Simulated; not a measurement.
## Ligand exchange: C3H8MgO + C2H8Si → C2H6MgO + C3H10Si

Gas-phase species: C3H8MgO `C[CH2][Mg][O]C`, singlet; C2H8Si `CC[SiH3]`, singlet; C2H6MgO `C[O][Mg][CH3]`, singlet; C3H10Si `CC[SiH2]C`, singlet. The partners trade CH3 for H: C–CH3 and Si–H bonds give way to C–H and Si–CH3.

Shapes, held fixed at every level: PBE0-D4/def2-TZVP. Flexible molecules stand in one conformer, not always the lowest. Programs: an electronic-structure code. Electronic energies: no zero-point or thermal term.

```
               level                   kind  ΔE (kJ/mol)  less CCSD(T)/def2-TZVPP
r2SCAN-D4/def2-TZVPP               meta-GGA        -70.0                     -6.1
 BHLYP-D4/def2-TZVPP          global hybrid        -66.0                     -2.1
        MP2/def2-SVP    perturbation theory        -52.7                    +11.2
      MP2/def2-TZVPP    perturbation theory        -66.8                     -2.9
    CCSD(T)/def2-SVP  coupled cluster or CI        -48.4                    +15.5
     CCSD/def2-TZVPP  coupled cluster or CI        -63.5                     +0.4
  CCSD(T)/def2-TZVPP  coupled cluster or CI        -63.9                      0.0
```

The highest level, CCSD(T)/def2-TZVPP, gives ΔE = -63.9 kJ/mol; the levels span -70.0 to -48.4. The column of differences is taken from that level and isn't an error. No measured value is set beside it here. Outer-core shells of Mg are correlated, in sets that cover them unevenly. Sets without diffuse functions underbind ionic bonds of s-block metals.

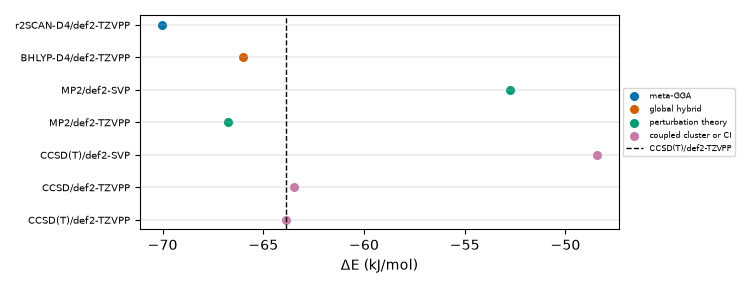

The values of the table, level by level.

Cost: 18 timed runs behind this (inputs of 10 to 14 atoms) took 2 s to 5.1 min of wall time each (median 5.3 s), on 2 to 4 threads of Arm Neoverse V2 or Intel Xeon Platinum 8488C (where recorded). For example: BHLYP-D4/def2-TZVPP single point (4 runs), 2 to 3.3 s each; CCSD(T)/def2-TZVPP single point (4 runs), 73 s to 5.1 min each. This isn't a like-for-like benchmark. Some hosts were shared, so the times are rough. The program was a development build.
